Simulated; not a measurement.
# Molecular dynamics, with input and output: SiH4Cl (part 1 of 3)

The run: molecular dynamics of SiH4Cl, multiplicity 2. Method and program: UKS CAM-B3LYP/6-31G*.

It belongs to a series of runs on one base structure; here: dynamics from the highest image of the converged band. Figures and captions count atoms from 1; the log counts them from 0 in places.

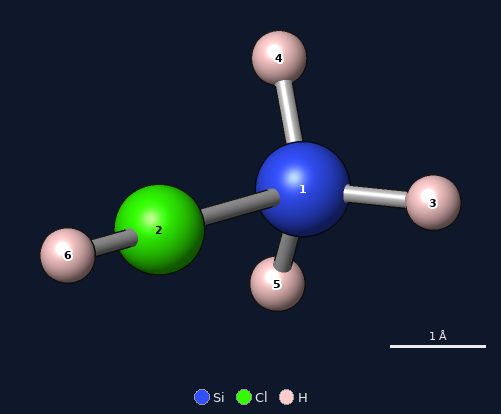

The structure as given in the input (ball-and-stick view, seen at a tilt; atoms are numbered from 1 in the order of the input).

The input
```yaml
crystal:
  periodic: [false, false, false]
  atoms:
    - { symbol: Si, position_ang: [-9.2e-05, 0.0, 0.007659] }
    - { symbol: Cl, position_ang: [-0.00026, 0.0, 2.383073] }
    - { symbol: H, position_ang: [1.411356, 0.0, -0.439534] }
    - { symbol: H, position_ang: [-0.705417, 1.222131, -0.440826] }
    - { symbol: H, position_ang: [-0.705417, -1.222131, -0.440826] }
    - { symbol: H, position_ang: [0.001231, 0.0, 3.901852] }
magnetization:
  spin_polarized: true
  initial_magnetization: 1
basis:
  gaussian: { orbitals: "6-31G*" }
hamiltonian:
  xc: cam_b3lyp
md:
  timestep: 0.5
  n_steps: 200
  ensemble: nve
  temperature: 100.0
  initial_velocities: maxwell_boltzmann
  seed: 6423
```

Run on 1 thread of Intel Xeon (Sapphire Rapids), 32 GiB of memory available, shared host.

Launch command:
```bash
dft run input.yaml --threads 1 --pin off --max-ram 2048MiB --backend cpu --events-out ev --progress --plain --runs-dir out
```

What the program printed
```
Engine: dft, x86_64-unknown-linux-gnu
Functional definition: CAM-B3LYP
  parameter alpha = 0.19
  parameter beta = 0.46
  parameter omega = 0.33/bohr
  parameter ac = 0.81
  exchange = (1 - alpha - beta)*b88_x + beta*b88_x_sr(omega) + alpha*exact_x + beta*exact_x_lr(omega)
  correlation = (1 - ac)*vwn5_c + ac*lyp_c
498 factors; integrals over basis functions are off by at most 7.6e-4 eV
181 factors; integrals over basis functions are off by at most 1.5e-6 eV
mean field evaluation 1: about -20461.8474 eV, gradient 6.3e0 eV
mean field evaluation 2: about -20462.1664 eV, gradient 3.8e0 eV
mean field evaluation 4: about -20462.2697 eV, gradient 3.7e-1 eV
mean field evaluation 8: about -20462.2819 eV, gradient 1.7e-2 eV
mean field evaluation 16: about -20462.2819 eV, gradient 7.4e-5 eV
mean field -20462.28193924 eV, -751.9749914344 hartree, gradient 7.4e-5 eV, S^2 0.767271; 0 other end points of the search recorded, 0 dependent functions left out
the calculation of the forces begins
reference -20462.28205301 eV, -751.9749956151 hartree; 18, 17 occupied and 28, 29 virtual orbitals, 498 factors
md step     0: t =     0.00 fs  T =   100.0 K  F+E_penalty+E_count = -20462.28193924 eV  E_kin = 0.051704 eV  conserved = -20462.23023524 eV  (28 SCF iters)
these checks for a lower state are left out or cut short: starts, cluster_reference, orbital_swaps, neighbouring_geometries, increment
498 factors; integrals over basis functions are off by at most 7.5e-4 eV
181 factors; integrals over basis functions are off by at most 1.5e-6 eV
mean field -20462.28149126 eV, -751.9749749711 hartree, gradient 2.1e-5 eV, S^2 0.767384; 0 other end points of the search recorded, 0 dependent functions left out
the calculation of the forces begins
reference -20462.28160502 eV, -751.9749791519 hartree; 18, 17 occupied and 28, 29 virtual orbitals, 498 factors
md step     1: t =     0.50 fs  T =    99.1 K  F+E_penalty+E_count = -20462.28149126 eV  E_kin = 0.051259 eV  conserved = -20462.23023212 eV  (26 SCF iters)
[... from here on the SCF iterations and repeated set-up lines of each step are left out, up to the last step ...]
md step     2: t =     1.00 fs  T =    96.5 K  F+E_penalty+E_count = -20462.28011726 eV  E_kin = 0.049896 eV  conserved = -20462.23022141 eV  (26 SCF iters)
md step     3: t =     1.50 fs  T =    92.4 K  F+E_penalty+E_count = -20462.27798813 eV  E_kin = 0.047783 eV  conserved = -20462.23020471 eV  (26 SCF iters)
md step     4: t =     2.00 fs  T =    87.4 K  F+E_penalty+E_count = -20462.27536846 eV  E_kin = 0.045184 eV  conserved = -20462.23018488 eV  (25 SCF iters)
md step     5: t =     2.50 fs  T =    82.0 K  F+E_penalty+E_count = -20462.27257147 eV  E_kin = 0.042406 eV  conserved = -20462.23016549 eV  (25 SCF iters)
md step     6: t =     3.00 fs  T =    76.9 K  F+E_penalty+E_count = -20462.26990303 eV  E_kin = 0.039753 eV  conserved = -20462.23015005 eV  (26 SCF iters)
md step     7: t =     3.50 fs  T =    72.5 K  F+E_penalty+E_count = -20462.26760648 eV  E_kin = 0.037465 eV  conserved = -20462.23014116 eV  (25 SCF iters)
md step     8: t =     4.00 fs  T =    69.0 K  F+E_penalty+E_count = -20462.26582116 eV  E_kin = 0.035681 eV  conserved = -20462.23014015 eV  (25 SCF iters)
md step     9: t =     4.50 fs  T =    66.6 K  F+E_penalty+E_count = -20462.26456342 eV  E_kin = 0.034417 eV  conserved = -20462.23014637 eV  (25 SCF iters)
md step    10: t =     5.00 fs  T =    64.9 K  F+E_penalty+E_count = -20462.26373587 eV  E_kin = 0.033578 eV  conserved = -20462.23015764 eV  (25 SCF iters)
md step    11: t =     5.50 fs  T =    63.8 K  F+E_penalty+E_count = -20462.26316091 eV  E_kin = 0.032990 eV  conserved = -20462.23017079 eV  (25 SCF iters)
md step    12: t =     6.00 fs  T =    62.8 K  F+E_penalty+E_count = -20462.26263043 eV  E_kin = 0.032448 eV  conserved = -20462.23018240 eV  (25 SCF iters)
md step    13: t =     6.50 fs  T =    61.4 K  F+E_penalty+E_count = -20462.26195949 eV  E_kin = 0.031770 eV  conserved = -20462.23018955 eV  (26 SCF iters)
md step    14: t =     7.00 fs  T =    59.7 K  F+E_penalty+E_count = -20462.26103201 eV  E_kin = 0.030842 eV  conserved = -20462.23019025 eV  (26 SCF iters)
md step    15: t =     7.50 fs  T =    57.3 K  F+E_penalty+E_count = -20462.25983054 eV  E_kin = 0.029646 eV  conserved = -20462.23018440 eV  (26 SCF iters)
md step    16: t =     8.00 fs  T =    54.7 K  F+E_penalty+E_count = -20462.25844337 eV  E_kin = 0.028271 eV  conserved = -20462.23017263 eV  (26 SCF iters)
md step    17: t =     8.50 fs  T =    52.0 K  F+E_penalty+E_count = -20462.25705288 eV  E_kin = 0.026896 eV  conserved = -20462.23015682 eV  (26 SCF iters)
md step    18: t =     9.00 fs  T =    49.8 K  F+E_penalty+E_count = -20462.25590674 eV  E_kin = 0.025767 eV  conserved = -20462.23013932 eV  (26 SCF iters)
md step    19: t =     9.50 fs  T =    48.7 K  F+E_penalty+E_count = -20462.25527984 eV  E_kin = 0.025157 eV  conserved = -20462.23012275 eV  (26 SCF iters)
md step    20: t =    10.00 fs  T =    49.0 K  F+E_penalty+E_count = -20462.25543315 eV  E_kin = 0.025324 eV  conserved = -20462.23010944 eV  (26 SCF iters)
md step    21: t =    10.50 fs  T =    51.2 K  F+E_penalty+E_count = -20462.25657664 eV  E_kin = 0.026476 eV  conserved = -20462.23010114 eV  (28 SCF iters)
md step    22: t =    11.00 fs  T =    55.6 K  F+E_penalty+E_count = -20462.25884131 eV  E_kin = 0.028743 eV  conserved = -20462.23009879 eV  (26 SCF iters)
md step    23: t =    11.50 fs  T =    62.2 K  F+E_penalty+E_count = -20462.26226400 eV  E_kin = 0.032162 eV  conserved = -20462.23010243 eV  (26 SCF iters)
md step    24: t =    12.00 fs  T =    70.9 K  F+E_penalty+E_count = -20462.26678718 eV  E_kin = 0.036676 eV  conserved = -20462.23011113 eV  (26 SCF iters)
md step    25: t =    12.50 fs  T =    81.5 K  F+E_penalty+E_count = -20462.27227374 eV  E_kin = 0.042151 eV  conserved = -20462.23012314 eV  (26 SCF iters)
md step    26: t =    13.00 fs  T =    93.6 K  F+E_penalty+E_count = -20462.27853557 eV  E_kin = 0.048400 eV  conserved = -20462.23013603 eV  (26 SCF iters)
md step    27: t =    13.50 fs  T =   106.8 K  F+E_penalty+E_count = -20462.28537241 eV  E_kin = 0.055225 eV  conserved = -20462.23014705 eV  (26 SCF iters)
md step    28: t =    14.00 fs  T =   120.8 K  F+E_penalty+E_count = -20462.29261600 eV  E_kin = 0.062462 eV  conserved = -20462.23015357 eV  (26 SCF iters)
md step    29: t =    14.50 fs  T =   135.4 K  F+E_penalty+E_count = -20462.30017244 eV  E_kin = 0.070019 eV  conserved = -20462.23015334 eV  (26 SCF iters)
md step    30: t =    15.00 fs  T =   150.7 K  F+E_penalty+E_count = -20462.30805613 eV  E_kin = 0.077911 eV  conserved = -20462.23014540 eV  (26 SCF iters)
md step    31: t =    15.50 fs  T =   166.9 K  F+E_penalty+E_count = -20462.31640615 eV  E_kin = 0.086276 eV  conserved = -20462.23012994 eV  (26 SCF iters)
md step    32: t =    16.00 fs  T =   184.5 K  F+E_penalty+E_count = -20462.32548162 eV  E_kin = 0.095373 eV  conserved = -20462.23010877 eV  (26 SCF iters)
md step    33: t =    16.50 fs  T =   204.1 K  F+E_penalty+E_count = -20462.33563295 eV  E_kin = 0.105547 eV  conserved = -20462.23008548 eV  (26 SCF iters)
md step    34: t =    17.00 fs  T =   226.7 K  F+E_penalty+E_count = -20462.34725118 eV  E_kin = 0.117187 eV  conserved = -20462.23006381 eV  (26 SCF iters)
md step    35: t =    17.50 fs  T =   252.7 K  F+E_penalty+E_count = -20462.36070707 eV  E_kin = 0.130659 eV  conserved = -20462.23004771 eV  (26 SCF iters)
md step    36: t =    18.00 fs  T =   282.9 K  F+E_penalty+E_count = -20462.37628923 eV  E_kin = 0.146249 eV  conserved = -20462.23004040 eV  (26 SCF iters)
md step    37: t =    18.50 fs  T =   317.4 K  F+E_penalty+E_count = -20462.39415545 eV  E_kin = 0.164112 eV  conserved = -20462.23004326 eV  (25 SCF iters)
md step    38: t =    19.00 fs  T =   356.4 K  F+E_penalty+E_count = -20462.41430891 eV  E_kin = 0.184253 eV  conserved = -20462.23005597 eV  (26 SCF iters)
md step    39: t =    19.50 fs  T =   399.4 K  F+E_penalty+E_count = -20462.43660263 eV  E_kin = 0.206526 eV  conserved = -20462.23007654 eV  (25 SCF iters)
md step    40: t =    20.00 fs  T =   446.1 K  F+E_penalty+E_count = -20462.46077094 eV  E_kin = 0.230669 eV  conserved = -20462.23010177 eV  (26 SCF iters)
md step    41: t =    20.50 fs  T =   495.8 K  F+E_penalty+E_count = -20462.48647895 eV  E_kin = 0.256351 eV  conserved = -20462.23012796 eV  (25 SCF iters)
md step    42: t =    21.00 fs  T =   547.8 K  F+E_penalty+E_count = -20462.51337853 eV  E_kin = 0.283227 eV  conserved = -20462.23015182 eV  (26 SCF iters)
md step    43: t =    21.50 fs  T =   601.5 K  F+E_penalty+E_count = -20462.54115786 eV  E_kin = 0.310987 eV  conserved = -20462.23017099 eV  (26 SCF iters)
md step    44: t =    22.00 fs  T =   656.4 K  F+E_penalty+E_count = -20462.56957608 eV  E_kin = 0.339391 eV  conserved = -20462.23018460 eV  (26 SCF iters)
md step    45: t =    22.50 fs  T =   712.3 K  F+E_penalty+E_count = -20462.59847701 eV  E_kin = 0.368285 eV  conserved = -20462.23019237 eV  (26 SCF iters)
md step    46: t =    23.00 fs  T =   769.0 K  F+E_penalty+E_count = -20462.62778571 eV  E_kin = 0.397589 eV  conserved = -20462.23019641 eV  (25 SCF iters)
md step    47: t =    23.50 fs  T =   826.4 K  F+E_penalty+E_count = -20462.65748316 eV  E_kin = 0.427285 eV  conserved = -20462.23019855 eV  (25 SCF iters)
md step    48: t =    24.00 fs  T =   884.6 K  F+E_penalty+E_count = -20462.68757366 eV  E_kin = 0.457373 eV  conserved = -20462.23020094 eV  (25 SCF iters)
md step    49: t =    24.50 fs  T =   943.5 K  F+E_penalty+E_count = -20462.71804876 eV  E_kin = 0.487843 eV  conserved = -20462.23020546 eV  (25 SCF iters)
md step    50: t =    25.00 fs  T =  1003.1 K  F+E_penalty+E_count = -20462.74885643 eV  E_kin = 0.518643 eV  conserved = -20462.23021391 eV  (24 SCF iters)
md step    51: t =    25.50 fs  T =  1063.1 K  F+E_penalty+E_count = -20462.77987576 eV  E_kin = 0.549648 eV  conserved = -20462.23022728 eV  (24 SCF iters)
md step    52: t =    26.00 fs  T =  1123.0 K  F+E_penalty+E_count = -20462.81090217 eV  E_kin = 0.580657 eV  conserved = -20462.23024532 eV  (24 SCF iters)
md step    53: t =    26.50 fs  T =  1182.5 K  F+E_penalty+E_count = -20462.84164885 eV  E_kin = 0.611381 eV  conserved = -20462.23026761 eV  (24 SCF iters)
md step    54: t =    27.00 fs  T =  1240.7 K  F+E_penalty+E_count = -20462.87176101 eV  E_kin = 0.641469 eV  conserved = -20462.23029183 eV  (24 SCF iters)
md step    55: t =    27.50 fs  T =  1296.9 K  F+E_penalty+E_count = -20462.90084645 eV  E_kin = 0.670530 eV  conserved = -20462.23031617 eV  (24 SCF iters)
md step    56: t =    28.00 fs  T =  1350.3 K  F+E_penalty+E_count = -20462.92851036 eV  E_kin = 0.698172 eV  conserved = -20462.23033801 eV  (24 SCF iters)
md step    57: t =    28.50 fs  T =  1400.4 K  F+E_penalty+E_count = -20462.95439620 eV  E_kin = 0.724041 eV  conserved = -20462.23035532 eV  (23 SCF iters)
md step    58: t =    29.00 fs  T =  1446.4 K  F+E_penalty+E_count = -20462.97822116 eV  E_kin = 0.747855 eV  conserved = -20462.23036635 eV  (24 SCF iters)
md step    59: t =    29.50 fs  T =  1488.1 K  F+E_penalty+E_count = -20462.99980197 eV  E_kin = 0.769431 eV  conserved = -20462.23037097 eV  (24 SCF iters)
md step    60: t =    30.00 fs  T =  1525.4 K  F+E_penalty+E_count = -20463.01906184 eV  E_kin = 0.788692 eV  conserved = -20462.23036961 eV  (24 SCF iters)
md step    61: t =    30.50 fs  T =  1558.2 K  F+E_penalty+E_count = -20463.03602022 eV  E_kin = 0.805656 eV  conserved = -20462.23036430 eV  (24 SCF iters)
md step    62: t =    31.00 fs  T =  1586.7 K  F+E_penalty+E_count = -20463.05076026 eV  E_kin = 0.820402 eV  conserved = -20462.23035811 eV  (23 SCF iters)
md step    63: t =    31.50 fs  T =  1611.1 K  F+E_penalty+E_count = -20463.06338029 eV  E_kin = 0.833026 eV  conserved = -20462.23035474 eV  (24 SCF iters)
md step    64: t =    32.00 fs  T =  1631.6 K  F+E_penalty+E_count = -20463.07393872 eV  E_kin = 0.843581 eV  conserved = -20462.23035723 eV  (24 SCF iters)
md step    65: t =    32.50 fs  T =  1647.9 K  F+E_penalty+E_count = -20463.08240790 eV  E_kin = 0.852041 eV  conserved = -20462.23036678 eV  (25 SCF iters)
md step    66: t =    33.00 fs  T =  1660.0 K  F+E_penalty+E_count = -20463.08865082 eV  E_kin = 0.858267 eV  conserved = -20462.23038374 eV  (24 SCF iters)
md step    67: t =    33.50 fs  T =  1667.2 K  F+E_penalty+E_count = -20463.09242149 eV  E_kin = 0.862016 eV  conserved = -20462.23040576 eV  (24 SCF iters)
md step    68: t =    34.00 fs  T =  1669.0 K  F+E_penalty+E_count = -20463.09339553 eV  E_kin = 0.862965 eV  conserved = -20462.23043026 eV  (24 SCF iters)
md step    69: t =    34.50 fs  T =  1664.8 K  F+E_penalty+E_count = -20463.09121756 eV  E_kin = 0.860764 eV  conserved = -20462.23045345 eV  (23 SCF iters)
md step    70: t =    35.00 fs  T =  1653.8 K  F+E_penalty+E_count = -20463.08556381 eV  E_kin = 0.855090 eV  conserved = -20462.23047417 eV  (23 SCF iters)
md step    71: t =    35.50 fs  T =  1635.7 K  F+E_penalty+E_count = -20463.07618933 eV  E_kin = 0.845706 eV  conserved = -20462.23048310 eV  (23 SCF iters)
md step    72: t =    36.00 fs  T =  1610.1 K  F+E_penalty+E_count = -20463.06299359 eV  E_kin = 0.832512 eV  conserved = -20462.23048202 eV  (23 SCF iters)
md step    73: t =    36.50 fs  T =  1577.4 K  F+E_penalty+E_count = -20463.04603328 eV  E_kin = 0.815563 eV  conserved = -20462.23047076 eV  (23 SCF iters)
md step    74: t =    37.00 fs  T =  1537.7 K  F+E_penalty+E_count = -20463.02552772 eV  E_kin = 0.795078 eV  conserved = -20462.23044972 eV  (23 SCF iters)
md step    75: t =    37.50 fs  T =  1492.0 K  F+E_penalty+E_count = -20463.00184328 eV  E_kin = 0.771421 eV  conserved = -20462.23042181 eV  (22 SCF iters)
md step    76: t =    38.00 fs  T =  1441.0 K  F+E_penalty+E_count = -20462.97545856 eV  E_kin = 0.745069 eV  conserved = -20462.23038981 eV  (22 SCF iters)
md step    77: t =    38.50 fs  T =  1385.9 K  F+E_penalty+E_count = -20462.94692414 eV  E_kin = 0.716569 eV  conserved = -20462.23035563 eV  (23 SCF iters)
md step    78: t =    39.00 fs  T =  1327.8 K  F+E_penalty+E_count = -20462.91682326 eV  E_kin = 0.686503 eV  conserved = -20462.23032070 eV  (24 SCF iters)
md step    79: t =    39.50 fs  T =  1267.7 K  F+E_penalty+E_count = -20462.88573800 eV  E_kin = 0.655451 eV  conserved = -20462.23028718 eV  (23 SCF iters)
md step    80: t =    40.00 fs  T =  1206.8 K  F+E_penalty+E_count = -20462.85422156 eV  E_kin = 0.623964 eV  conserved = -20462.23025737 eV  (23 SCF iters)
md step    81: t =    40.50 fs  T =  1146.0 K  F+E_penalty+E_count = -20462.82277866 eV  E_kin = 0.592548 eV  conserved = -20462.23023054 eV  (24 SCF iters)
md step    82: t =    41.00 fs  T =  1086.3 K  F+E_penalty+E_count = -20462.79186403 eV  E_kin = 0.561658 eV  conserved = -20462.23020619 eV  (22 SCF iters)
md step    83: t =    41.50 fs  T =  1028.4 K  F+E_penalty+E_count = -20462.76188884 eV  E_kin = 0.531706 eV  conserved = -20462.23018318 eV  (22 SCF iters)
md step    84: t =    42.00 fs  T =   973.0 K  F+E_penalty+E_count = -20462.73323849 eV  E_kin = 0.503078 eV  conserved = -20462.23016011 eV  (22 SCF iters)
md step    85: t =    42.50 fs  T =   920.9 K  F+E_penalty+E_count = -20462.70629705 eV  E_kin = 0.476162 eV  conserved = -20462.23013543 eV  (22 SCF iters)
md step    86: t =    43.00 fs  T =   873.0 K  F+E_penalty+E_count = -20462.68147244 eV  E_kin = 0.451365 eV  conserved = -20462.23010785 eV  (22 SCF iters)
md step    87: t =    43.50 fs  T =   830.0 K  F+E_penalty+E_count = -20462.65921537 eV  E_kin = 0.429138 eV  conserved = -20462.23007713 eV  (25 SCF iters)
md step    88: t =    44.00 fs  T =   792.9 K  F+E_penalty+E_count = -20462.64002453 eV  E_kin = 0.409981 eV  conserved = -20462.23004384 eV  (22 SCF iters)
md step    89: t =    44.50 fs  T =   762.9 K  F+E_penalty+E_count = -20462.62443503 eV  E_kin = 0.394425 eV  conserved = -20462.23001014 eV  (23 SCF iters)
```

Time and hardware: the CAM-B3LYP/6-31G* dynamics run behind this (6 atoms in its input) needed 5.4 min of wall time on one thread of Intel Xeon Platinum 8488C (Sapphire Rapids). The machine was shared with other jobs. The program was a development build.
